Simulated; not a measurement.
C3H6ClF (SMILES CC(C)(F)Cl)

Input

```
crystal:
  periodic: [false, false, false]
  atoms:
    - symbol: C
      position_ang: [0.051682, -0.404176, -1.347622]
    - symbol: C
      position_ang: [-0.643120, 0.836365, -0.841950]
    - symbol: C
      position_ang: [-1.331759, 0.685019, 0.492318]
    - symbol: Cl
      position_ang: [0.571439, 2.173385, -0.720204]
    - symbol: F
      position_ang: [-1.568688, 1.222151, -1.766262]
    - symbol: H
      position_ang: [-0.687597, -1.211753, -1.458805]
    - symbol: H
      position_ang: [0.507424, -0.200653, -2.325623]
    - symbol: H
      position_ang: [0.833923, -0.724621, -0.647398]
    - symbol: H
      position_ang: [-2.097144, -0.102027, 0.416043]
    - symbol: H
      position_ang: [-0.610430, 0.412702, 1.273615]
    - symbol: H
      position_ang: [-1.818227, 1.630218, 0.767193]
basis:
  gaussian: {orbitals: def2-TZVPD}
total_charge: 0
hamiltonian: {xc: pbe0}
output: {forces: true, orbitals: {seedname: orbitals}}
```

Command:

```sh
dft run input.yaml --threads 2 --pin off --max-ram 4350MiB --events-out events.jsonl --progress --plain --runs-dir runs
```

Geometry: PBE0-D3(BJ)/def2-SVP.

Theory: isolated molecule in a Gaussian basis; Kohn-Sham density functional theory, functional PBE0.

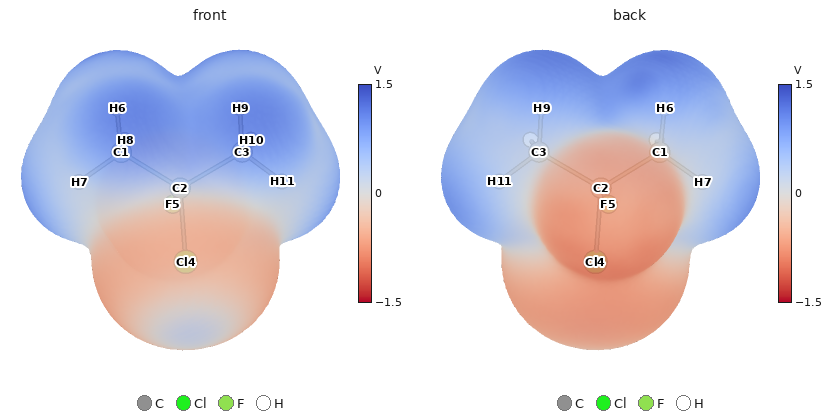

Figure 1. The electrostatic potential painted on the density surface at 0.002 e/bohr³, seen from the front and from behind; the colour scale runs from red (negative) to blue (positive).

Where is the surface potential most negative and most positive?

The most negative region (about −0.9 V) lies over F5, the most positive (about +1.1 V) over H6, H8, H9 and H10. Cl4 shows a σ-hole: about +0.2 V at the tip opposite its bond, against about −0.5 V on its flanks.

What dipole moment does the calculation give?

Its dipole moment is 2.41 D.

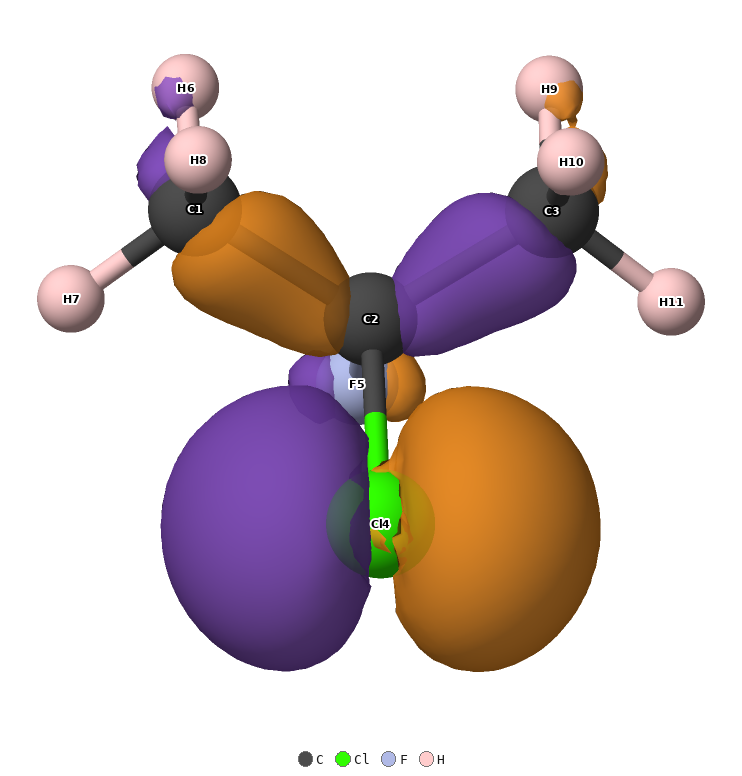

Figure 2. The HOMO at ±0.15 Å⁻³ᐟ² (orange and purple are the two phases), seen across its widest extent.

Where does this orbital lie, and at what energy?

Its weight (Hirshfeld) is mainly on Cl4 (about 80 %) and C2 (about 5 %); largely a lone pair of Cl4. Its energy is −8.63 eV.

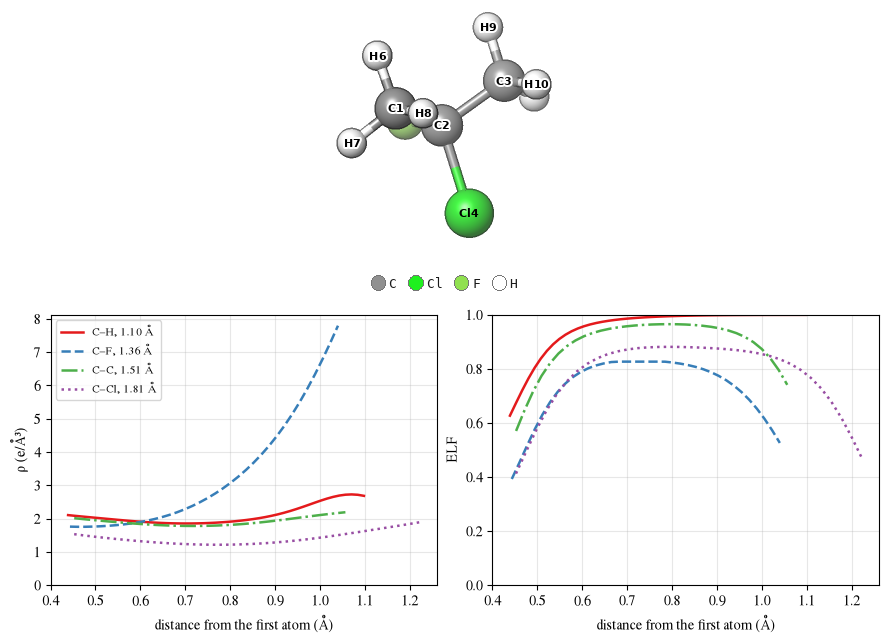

Figure 3. Electron density and ELF along straight lines between neighbouring atoms. The curves leave out the atomic cores. The structure is drawn too.

What can be read from the curves?

C–H (1.10 Å): ρ at the midpoint is about 2 e/Å³; the ELF climbs to about 1 towards the hydrogen, as it does in any bond to H; an ordinary covalent bond to hydrogen.
C–F (1.36 Å): ρ is about 2.2 e/Å³ halfway, with its minimum of 1.8 e/Å³ about 0.5 Å from C; the ELF peaks at about 0.85 between the atoms; a polar covalent bond.
C–C (1.51 Å): ρ at the midpoint is about 1.8 e/Å³; the ELF peaks at about 0.95 between the atoms, as expected for localised, covalent bonding.
C–Cl (1.81 Å): the density is about 1.3 e/Å³ at the midpoint; the ELF peaks at about 0.90 between the atoms; a covalent bond.

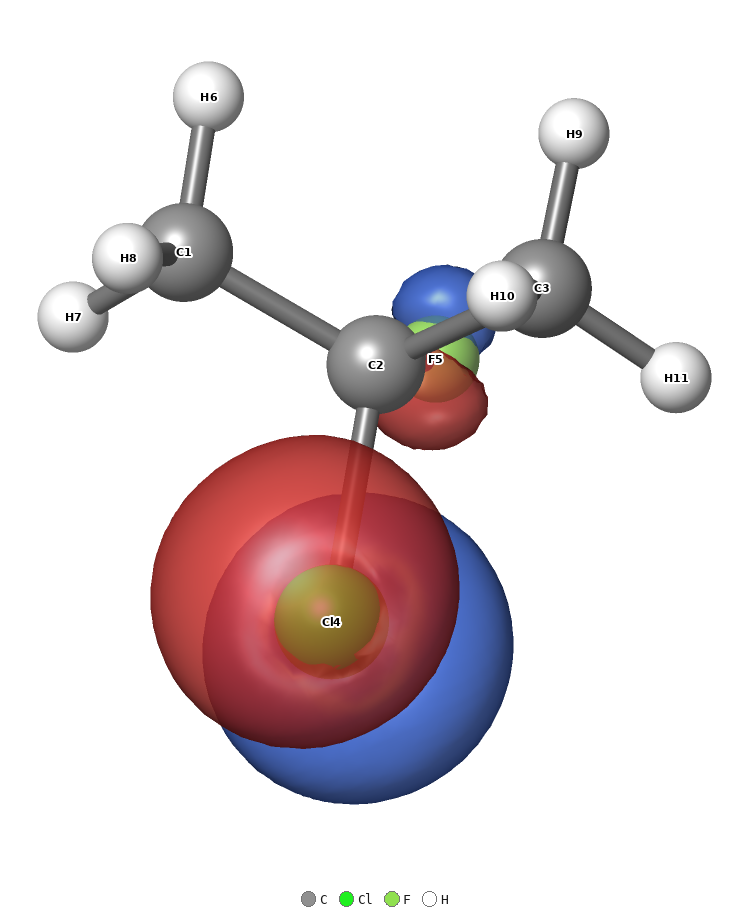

Figure 4. The HOMO−1 at ±0.15 Å⁻³ᐟ² (red and blue are the two phases), seen at a tilt.

Where does this orbital lie, and at what energy?

It lies mainly on Cl4 (about 85 %); largely a lone pair of Cl4. Its energy is −8.90 eV.

The run behind this (11 atoms in its input) took 9.6 s of wall time on 2 threads of Arm Neoverse V1. The host was shared with other jobs. The program was a development build.
